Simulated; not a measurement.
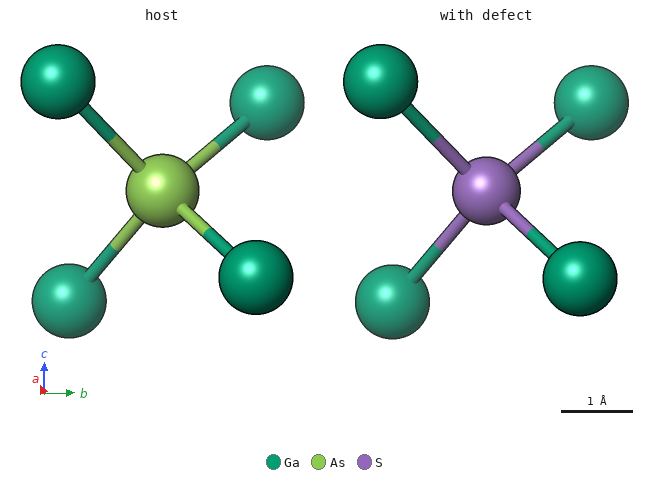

Left: perfect GaAs. Right: the same region with one point defect, after relaxing the atoms in a supercell of 64 sites. A ball-and-stick model of the atoms within 3.3 Å of one point, seen from a free direction.

Method: DFT, HSE06, PAW, plane waves. (plane-wave cutoff 420 eV; k-point mesh 1 × 1 × 1; mesh shifted by (0.25, 0.25, 0.25); collinear spin) Fermi-Dirac smearing of 0.01 eV. The axes drawn are those of the host's conventional cell.

### What kind of defect was made?

An arsenic atom is replaced by sulfur.

The charge state of the cell is 0.

### What does the relaxation do around it?

In the host the As atom has 4 Ga at 2.45 Å; the S atom ends with 4 Ga at 2.47 Å. Of the host's atoms, a gallium atom moves furthest from its site, by 0.02 Å.

Cost: the HSE06 relaxation behind this (64 atoms in its input) needed 93 s (wall time) on one NVIDIA GB200 GPU, with 8 threads of Arm Neoverse V2. The machine was shared, and the program was a development build.
